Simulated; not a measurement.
# C₂H₈Si···CH₄: what the fields show

The calculation's input:

```
crystal:
  periodic: [false, false, false]
  atoms:
    - {symbol: Si, position_ang: [0.437041, -0.432911, -0.528583]}
    - {symbol: C, position_ang: [-1.741324, 1.704828, 2.339157]}
    - {symbol: C, position_ang: [-0.156224, -2.008370, -1.347252]}
    - {symbol: C, position_ang: [2.058252, 0.150766, -1.260182]}
    - {symbol: H, position_ang: [-0.594271, 0.631382, -0.691339]}
    - {symbol: H, position_ang: [-1.005849, 0.943122, 2.595628]}
    - {symbol: H, position_ang: [0.609163, -0.668437, 0.934123]}
    - {symbol: H, position_ang: [-1.256297, 2.498600, 1.771675]}
    - {symbol: H, position_ang: [-2.527777, 1.257455, 1.731949]}
    - {symbol: H, position_ang: [-2.173635, 2.118548, 3.249963]}
    - {symbol: H, position_ang: [0.575241, -2.811240, -1.224054]}
    - {symbol: H, position_ang: [-1.100895, -2.343852, -0.913066]}
    - {symbol: H, position_ang: [-0.312938, -1.856025, -2.418262]}
    - {symbol: H, position_ang: [2.399006, 1.068611, -0.775499]}
    - {symbol: H, position_ang: [1.953053, 0.353278, -2.329179]}
    - {symbol: H, position_ang: [2.837354, -0.605654, -1.135077]}
basis:
  gaussian: {orbitals: def2-TZVPP}
hamiltonian: {xc: pbe0, dispersion: d4}
output: {orbitals: {seedname: orbitals}}
```

Command:

```sh
dft run in.yaml --threads 8 --pin off --events-out ev --progress --plain --max-ram 19148MiB
```

The product side of a reaction path; geometry: PBE0-D4/def2-TZVP.

Theory: RKS PBE0-D4/def2-TZVPP.

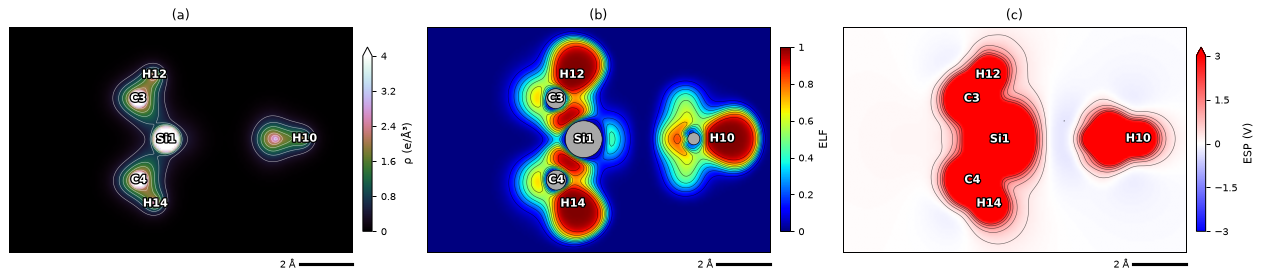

Figure 1. (a) total electron density; (b) electron localisation function; (c) molecular electrostatic potential on the plane of atoms Si1, C3 and H12. Grey discs cover the atomic cores in the ELF map.

**Describe what can be read from this map.**

- Atoms in the plane: Si, C and H.
- C–Si (1.87 Å): ρ is about 0.97 e/Å³ halfway; the ELF peaks at about 0.95 between the atoms (localised, covalent bonding).
- C–H (1.09 Å): ρ at the midpoint is about 1.9 e/Å³; the ELF climbs to about 1 towards the hydrogen, as it does in any bond to H; a covalent bond by its length.
- The potential has no marked negative region in this plane.

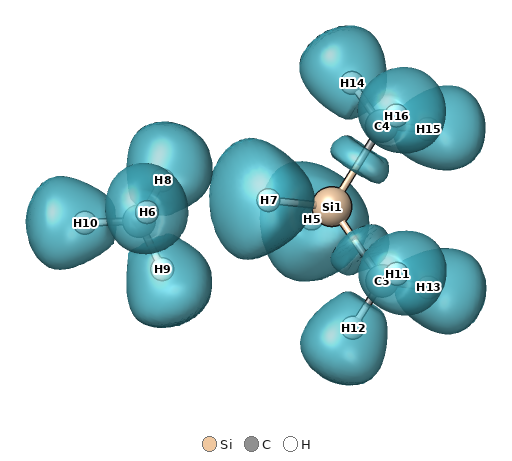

Figure 2. Isosurface of the electron localisation function at 0.8 (cyan), seen at a tilt. Core shells and regions of very low density are left out.

**Describe the localisation domains.**

At this value the surface marks out two regions between bonded C–Si atoms (shared pairs) and twelve regions around hydrogen nuclei.


C2···Si1 (4.19 Å): the ELF dips to about 0 between them: a weak contact between the two molecules.

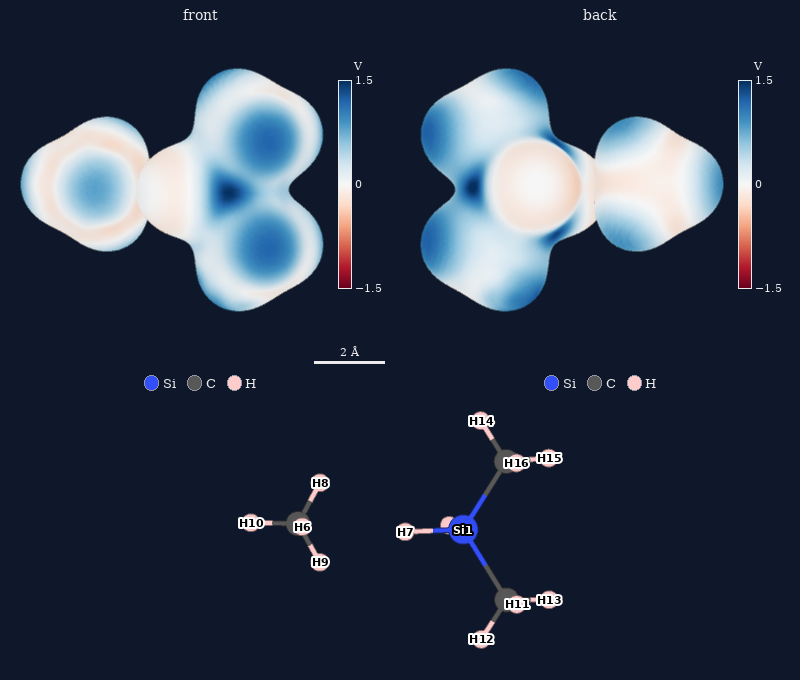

Figure 3. The molecular electrostatic potential painted on the density surface at 0.004 e/bohr³, seen from the front and from behind; red is negative and blue positive. The bare structure is drawn below in the same view.

**Describe the electrostatic potential map.**

The most negative region (about −0.3 V) lies over C2 and H5, the most positive (about +1.4 V) over Si1.

Time and hardware: the PBE0-D4/def2-TZVPP run behind this (16 atoms in its input) took 1.8 s (wall time) on 8 threads of Arm Neoverse V1. The host was shared, and the program was a development build.
